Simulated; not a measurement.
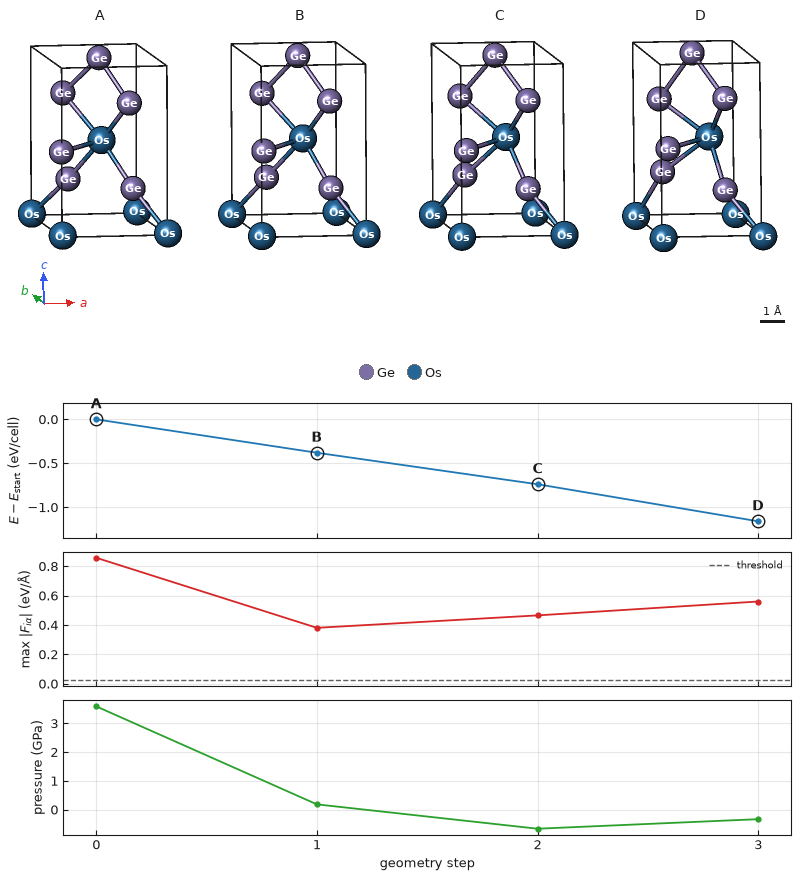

Frames of a relaxation of solid Ge3Os (a generated structure, set up in P1) (coarse preliminary run), marked on the history of the run. Style: ball-and-stick. Shown: the cell of the calculation, slightly off an axis.

All numbers below come from DFT PBE, scalar-relativistic, plane waves, PAW. Set-up: plane-wave cutoff 420 eV; k-point mesh 6 × 6 × 4; occupations gaussian; smearing width 0.2 eV; no spin polarisation; cell and atoms relaxed; force threshold 0.025 eV/Å; at most 60 steps.

### Describe the path.

The run was cut off at its time limit before the relaxation converged, so the last structure is only a point on the way. Over 3 geometry steps the energy falls by 1.159 eV per cell of the calculation. The largest force component goes from 0.86 to 0.56 eV/Å. Pressure: 3.59 GPa at the start and −0.33 GPa at the end. The atom that moves furthest relative to the cell is an Os atom (0.47 Å along [2 1 0]). By element the largest moves are Os 0.47 Å, Ge 0.43 Å. Cell: a 4.457 → 4.207 Å (−5.6 %), b 4.542 → 4.568 Å (+0.6 %), c 7.296 → 7.453 Å (+2.2 %), α 89.4° → 89.6°, β 88.3° → 89.1°, γ 109.4° → 106.7°. Volume −1.5 %. Near-neighbour distances that change, for instance: Ge–Os 3.529 → 2.677 Å, Ge–Os 3.535 → 2.792 Å, Ge–Os 3.639 → 3.184 Å, Ge–Ge 2.885 → 2.549 Å. Among the angles between lasting bonds that change: Ge–Os–Ge 171.9° → 140.0°, Ge–Ge–Ge 94.3° → 123.1°, Ge–Ge–Ge 167.6° → 140.1°. The space group stays P1 (No. 1). From step 0 to 1: a Ge atom moves most (0.12 Å), volume +1.2 %, energy −0.380 eV per cell of the calculation. From step 1 to 2: an Os atom moves most (0.19 Å), volume −1.0 %, energy −0.358 eV per cell of the calculation. From step 2 to 3: an Os atom moves most (0.19 Å), volume −1.7 %, energy −0.421 eV per cell of the calculation.

```json
{"step": "0", "E − E(0), meV/atom": "0.00", "largest force component, eV/Å": "0.8579", "pressure, GPa": "3.59", "volume, Å³/atom": "17.406"}
{"step": "1", "E − E(0), meV/atom": "-47.44", "largest force component, eV/Å": "0.3810", "pressure, GPa": "0.18", "volume, Å³/atom": "17.620"}
{"step": "2", "E − E(0), meV/atom": "-92.21", "largest force component, eV/Å": "0.4656", "pressure, GPa": "-0.66", "volume, Å³/atom": "17.444"}
{"step": "3", "E − E(0), meV/atom": "-144.85", "largest force component, eV/Å": "0.5602", "pressure, GPa": "-0.33", "volume, Å³/atom": "17.150"}
```

The PBE cell relaxation behind this (8 atoms in its input) was stopped at its time limit after 6.9 min of wall time on one thread of Arm Neoverse V1, with a peak memory of 0.75 GiB. Launch command: `dft run input.yaml --threads 1 --pin off --max-ram 2048MiB --backend cpu --events-out ev --progress --plain --runs-dir out`. The host was shared, so the time is rough. The program was a development build.
